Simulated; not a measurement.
## Geometry relaxation, with input and output: C4H10Zn

The run: geometry relaxation of C4H10Zn, SMILES CC[Zn]CC. Method and program: r2SCAN/def2-SVP, RKS.

The geometry comes from this level: PBE0-D4/def2-TZVP. Figures and captions count atoms from 1; the log counts them from 0 in places.

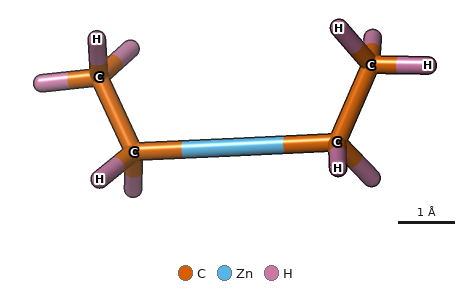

*The starting structure (stick view, seen at a tilt). Sticks mark near contacts.*

Bond lengths as drawn: C–C 1.53 Å, C–H 1.09 to 1.10 Å and C–Zn 1.96 Å.

## The input
```yaml
crystal:
  periodic: [false, false, false]
  atoms:
    - symbol: C
      position_ang: [0.235270, 1.980200, 1.807360]
    - symbol: C
      position_ang: [1.039000, 0.686130, 1.679060]
    - symbol: Zn
      position_ang: [0.521310, -0.479880, 0.193880]
    - symbol: C
      position_ang: [0.000380, -1.642790, -1.292580]
    - symbol: C
      position_ang: [-1.157340, -1.131600, -2.150140]
    - symbol: H
      position_ang: [-0.830540, 1.786550, 1.957870]
    - symbol: H
      position_ang: [0.570280, 2.589730, 2.654020]
    - symbol: H
      position_ang: [0.320050, 2.604740, 0.913570]
    - symbol: H
      position_ang: [0.961770, 0.105170, 2.605510]
    - symbol: H
      position_ang: [2.104800, 0.917890, 1.568710]
    - symbol: H
      position_ang: [-0.247790, -2.627070, -0.878570]
    - symbol: H
      position_ang: [0.885570, -1.805020, -1.918630]
    - symbol: H
      position_ang: [-0.929610, -0.166540, -2.611560]
    - symbol: H
      position_ang: [-1.402420, -1.823120, -2.963990]
    - symbol: H
      position_ang: [-2.070730, -0.994400, -1.564490]
basis:
  gaussian: {orbitals: def2-SVP}
hamiltonian: {xc: {name: r2SCAN}}
relax: {}
```

Machine: 8 threads of Arm Neoverse V1, 24 GiB of memory available, shared host.

Command:
```bash
dft run job.yaml --threads 8 --pin off --max-ram 17400MiB --events-out events.jsonl --progress --plain --runs-dir runs
```

## The program's output
```
The last accepted step is kept in runs//last_step.txt (removed where the run ends without a failure and the disk answers)
Functional definition: r2SCAN
  name "r2SCAN"
  parameter k0 = 0.174
  parameter k1 = 0.065
  parameter a1 = 4.9479
  exchange = r2scan_x(k0 = k0, k1 = k1, a1 = a1)
  correlation = r2scan_c
1570 factors; their error is unknown
mean field evaluation 1: about -52698.5417 eV, gradient 9.0e1 eV
mean field evaluation 2: about -52672.8666 eV, gradient 1.4e2 eV
mean field evaluation 4: about -52717.3928 eV, gradient 8.6e0 eV
mean field evaluation 8: about -52717.5102 eV, gradient 2.1e-1 eV
mean field evaluation 16: about -52717.4386 eV, gradient 7.0e-4 eV
mean field -52717.43864778 eV, -1937.3301371426 hartree, gradient 3.0e-6 eV, S^2 0.000000; 0 other end points of the search recorded, 0 dependent functions left out
the calculation of the forces begins
reference -52717.43866230 eV, -1937.3301376761 hartree; 32, 32 occupied and 105, 105 virtual orbitals, 1570 factors
relax step   1: F+E_penalty+E_count = -52717.43864778 eV  Δ(F+E_penalty+E_count) = +0.000e0 eV  max|allowed force component| = 3.630e-1 eV/Å  Δτ_max = 0.0000 Å  (30 SCF iters, accepted)
these checks for a lower state are left out or cut short: starts, cluster_reference, orbital_swaps, neighbouring_geometries, increment
1570 factors; their error is unknown
mean field -52717.45502258 eV, -1937.3307389055 hartree, gradient 2.0e-5 eV, S^2 0.000000; 0 other end points of the search recorded, 0 dependent functions left out
the calculation of the forces begins
reference -52717.45503711 eV, -1937.3307394393 hartree; 32, 32 occupied and 105, 105 virtual orbitals, 1570 factors
relax step   2: F+E_penalty+E_count = -52717.45502258 eV  Δ(F+E_penalty+E_count) = -1.637e-2 eV  max|allowed force component| = 1.406e-1 eV/Å  Δτ_max = 0.0089 Å  (31 SCF iters, accepted)
these checks for a lower state are left out or cut short: starts, cluster_reference, orbital_swaps, neighbouring_geometries, increment
1570 factors; their error is unknown
mean field evaluation 32: about -52717.4561 eV, gradient 2.2e-3 eV
mean field -52717.45606611 eV, -1937.3307772543 hartree, gradient 2.0e-5 eV, S^2 0.000000; 0 other end points of the search recorded, 0 dependent functions left out
the calculation of the forces begins
reference -52717.45608064 eV, -1937.3307777884 hartree; 32, 32 occupied and 105, 105 virtual orbitals, 1570 factors
relax step   3: F+E_penalty+E_count = -52717.45606611 eV  Δ(F+E_penalty+E_count) = -1.044e-3 eV  max|allowed force component| = 6.671e-2 eV/Å  Δτ_max = 0.0072 Å  (31 SCF iters, accepted)
these checks for a lower state are left out or cut short: starts, cluster_reference, orbital_swaps, neighbouring_geometries, increment
1570 factors; their error is unknown
mean field -52717.45671683 eV, -1937.3308011681 hartree, gradient 2.0e-5 eV, S^2 0.000000; 0 other end points of the search recorded, 0 dependent functions left out
the calculation of the forces begins
reference -52717.45673136 eV, -1937.3308017020 hartree; 32, 32 occupied and 105, 105 virtual orbitals, 1570 factors
relax step   4: F+E_penalty+E_count = -52717.45671683 eV  Δ(F+E_penalty+E_count) = -6.507e-4 eV  max|allowed force component| = 3.885e-3 eV/Å  Δτ_max = 0.0060 Å  (30 SCF iters, accepted)
```

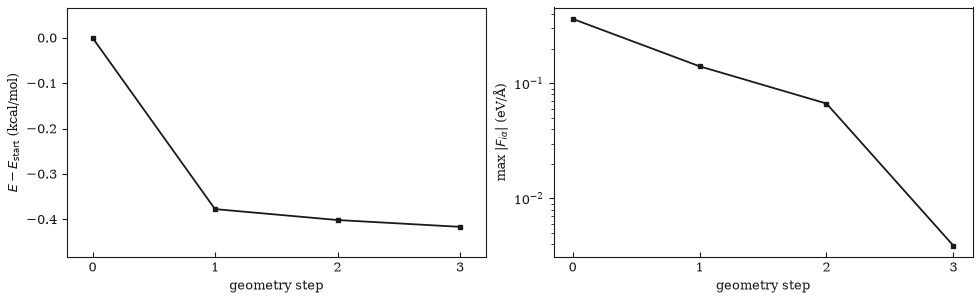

*Progress of the relaxation, step by step (the first geometry is step 0 here and step 1 in the log).*

The energy falls by 0.42 kcal/mol in 3 geometry steps. The largest force component goes from 0.36 to 0.0039 eV/Å. The largest moves after the best rigid fit, 0.012 Å, are those of 8 atoms (H6, H8, H9, H10 and others). By element the largest moves are H 0.012 Å, C 0.008 Å, Zn 0.005 Å. Distances before and after: C1–H6 1.094 → 1.103 Å, C1–H7 1.096 → 1.105 Å, C2–Zn3 1.958 → 1.950 Å, C1–C2 1.529 → 1.533 Å. (Atoms are counted from 1 in the order of the input.)

```
1570 factors; their error is unknown
mean field -52717.45671683 eV, -1937.3308011681 hartree, gradient 2.7e-5 eV, S^2 0.000000; 1 other end points of the search recorded, 0 dependent functions left out
the calculation of the forces begins
reference -52717.45673136 eV, -1937.3308017020 hartree; 32, 32 occupied and 105, 105 virtual orbitals, 1570 factors
Total energy: -52717.45673136 eV, -1937.3308017020 hartree
Atom 0 at     0.233956     1.978221     1.804346 Å, force     0.002283     0.001743     0.003885 eV/Å
Atom 1 at     1.038859     0.679859     1.673932 Å, force     0.000403     0.002594     0.002514 eV/Å
Atom 2 at     0.518120    -0.476863     0.192639 Å, force     0.003252    -0.002981     0.001198 eV/Å
Atom 3 at     0.004354    -1.639912    -1.286132 Å, force    -0.001455    -0.001625    -0.002909 eV/Å
Atom 4 at    -1.156676    -1.129073    -2.147338 Å, force    -0.000151    -0.003717    -0.003073 eV/Å
Atom 5 at    -0.841812     1.786914     1.957058 Å, force     0.002027    -0.001810    -0.000377 eV/Å
Atom 6 at     0.569326     2.595197     2.657826 Å, force    -0.001477     0.002453     0.000306 eV/Å
Atom 7 at     0.318163     2.611710     0.905013 Å, force     0.001120    -0.002472     0.000472 eV/Å
Atom 8 at     0.964786     0.095624     2.611322 Å, force    -0.001645     0.001552    -0.002221 eV/Å
Atom 9 at     2.115636     0.913914     1.567677 Å, force    -0.002907     0.000646    -0.001072 eV/Å
Atom 10 at    -0.244326    -2.636051    -0.872143 Å, force    -0.001018     0.002986    -0.000383 eV/Å
Atom 11 at     0.896592    -1.808499    -1.919384 Å, force    -0.002282     0.002052     0.000747 eV/Å
Atom 12 at    -0.930253    -0.156119    -2.615623 Å, force     0.001564    -0.001497     0.001703 eV/Å
Atom 13 at    -1.406460    -1.824640    -2.969137 Å, force    -0.002183     0.000897    -0.001656 eV/Å
Atom 14 at    -2.080264    -0.990291    -1.560038 Å, force     0.002468    -0.000823     0.000864 eV/Å
Dipole moment:     0.028918    -0.026621     0.010756 e Å
```

## Trajectory as extended XYZ (Å, eV, eV/Å), 4 frames, from step=1 to step=4
```
15
Properties=species:S:1:pos:R:3:forces:R:3 step=1 energy=-52717.43865
C     0.2353    1.9802    1.8074    0.1264  -0.2228  -0.0352
C     1.0390    0.6861    1.6791   -0.2560  -0.0668  -0.3355
Zn    0.5213   -0.4799    0.1939   -0.0253   0.0229  -0.0089
C     0.0004   -1.6428   -1.2926   -0.0649   0.3630   0.2154
C    -1.1573   -1.1316   -2.1501    0.1942  -0.0725   0.1540
H    -0.8305    1.7866    1.9579   -0.3129  -0.0384   0.0507
H     0.5703    2.5897    2.6540    0.0812   0.1912   0.2394
H     0.3201    2.6047    0.9136    0.0188   0.1975  -0.2504
H     0.9618    0.1052    2.6055   -0.0063  -0.1825   0.2962
H     2.1048    0.9179    1.5687    0.3411   0.0648  -0.0189
H    -0.2478   -2.6271   -0.8786   -0.0646  -0.3193   0.1219
H     0.8856   -1.8050   -1.9186    0.2798  -0.0695  -0.1944
H    -0.9296   -0.1665   -2.6116    0.0522   0.2784  -0.1474
H    -1.4024   -1.8231   -2.9640   -0.0868  -0.1856  -0.2413
H    -2.0707   -0.9944   -1.5645   -0.2769   0.0398   0.1545
15
Properties=species:S:1:pos:R:3:forces:R:3 step=2 energy=-52717.45502
C     0.2340    1.9793    1.8053    0.0510  -0.0701   0.0014
C     1.0399    0.6827    1.6773   -0.0954  -0.0377  -0.1350
Zn    0.5190   -0.4778    0.1930   -0.0028   0.0027  -0.0010
C     0.0030   -1.6425   -1.2896   -0.0161   0.1406   0.0933
C    -1.1573   -1.1296   -2.1485    0.0658  -0.0375   0.0420
H    -0.8387    1.7864    1.9573   -0.0858  -0.0102   0.0135
H     0.5691    2.5945    2.6567    0.0171   0.0595   0.0655
H     0.3187    2.6095    0.9070    0.0047   0.0541  -0.0686
H     0.9638    0.0980    2.6104    0.0022  -0.0450   0.0876
H     2.1133    0.9154    1.5679    0.0959   0.0217   0.0025
H    -0.2457   -2.6342   -0.8737   -0.0185  -0.0931   0.0263
H     0.8940   -1.8076   -1.9197    0.0744  -0.0256  -0.0590
H    -0.9297   -0.1588   -2.6142    0.0139   0.0764  -0.0402
H    -1.4060   -1.8238   -2.9682   -0.0305  -0.0471  -0.0704
H    -2.0775   -0.9914   -1.5609   -0.0759   0.0114   0.0421
15
Properties=species:S:1:pos:R:3:forces:R:3 step=3 energy=-52717.45607
C     0.2363    1.9799    1.8083   -0.0449   0.0035  -0.0469
C     1.0382    0.6799    1.6733    0.0312   0.0412   0.0667
Zn    0.5215   -0.4800    0.1939   -0.0242   0.0223  -0.0090
C     0.0040   -1.6391   -1.2858   -0.0131  -0.0580  -0.0599
C    -1.1567   -1.1329   -2.1504   -0.0211   0.0573   0.0223
H    -0.8397    1.7880    1.9597    0.0013   0.0057   0.0018
H     0.5687    2.6002    2.6610    0.0187  -0.0323  -0.0046
H     0.3198    2.6124    0.9080   -0.0019   0.0035   0.0047
H     0.9647    0.0987    2.6125    0.0021  -0.0172  -0.0056
H     2.1147    0.9164    1.5696    0.0064  -0.0141  -0.0095
H    -0.2459   -2.6362   -0.8750    0.0096  -0.0006   0.0155
H     0.8942   -1.8093   -1.9215    0.0138   0.0025   0.0115
H    -0.9302   -0.1592   -2.6174   -0.0047  -0.0026  -0.0031
H    -1.4099   -1.8259   -2.9739    0.0283  -0.0110   0.0221
H    -2.0798   -0.9930   -1.5623   -0.0015  -0.0004  -0.0060
15
Properties=species:S:1:pos:R:3:forces:R:3 step=4 energy=-52717.45672
C     0.2340    1.9782    1.8043    0.0023   0.0017   0.0039
C     1.0389    0.6799    1.6739    0.0004   0.0026   0.0025
Zn    0.5181   -0.4769    0.1926    0.0033  -0.0030   0.0012
C     0.0044   -1.6399   -1.2861   -0.0015  -0.0016  -0.0029
C    -1.1567   -1.1291   -2.1473   -0.0002  -0.0037  -0.0031
H    -0.8418    1.7869    1.9571    0.0020  -0.0018  -0.0004
H     0.5693    2.5952    2.6578   -0.0015   0.0025   0.0003
H     0.3182    2.6117    0.9050    0.0011  -0.0025   0.0005
H     0.9648    0.0956    2.6113   -0.0016   0.0016  -0.0022
H     2.1156    0.9139    1.5677   -0.0029   0.0006  -0.0011
H    -0.2443   -2.6361   -0.8721   -0.0010   0.0030  -0.0004
H     0.8966   -1.8085   -1.9194   -0.0023   0.0021   0.0007
H    -0.9303   -0.1561   -2.6156    0.0016  -0.0015   0.0017
H    -1.4065   -1.8246   -2.9691   -0.0022   0.0009  -0.0017
H    -2.0803   -0.9903   -1.5600    0.0025  -0.0008   0.0009
```

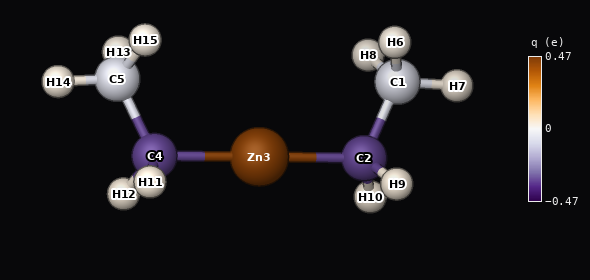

*Mulliken charges, as the colour of each atom (ball-and-stick view, seen at a tilt; atoms are numbered from 1 in the order of the input; Mulliken charges depend strongly on the basis).*

By element: C −0.33 to −0.06, Zn +0.44 and H +0.03 to +0.04 e.

## Results in brief

- outcome: converged
- total energy: −1937.330802 hartree
- basis functions: 137
- largest force: 0.005 eV/Å
- SCF solution under orbital rotations: stable
- dipole moment: 0.20 D
- wall time: 11 s (CPU time 73 s)
- peak memory: 0.25 GiB
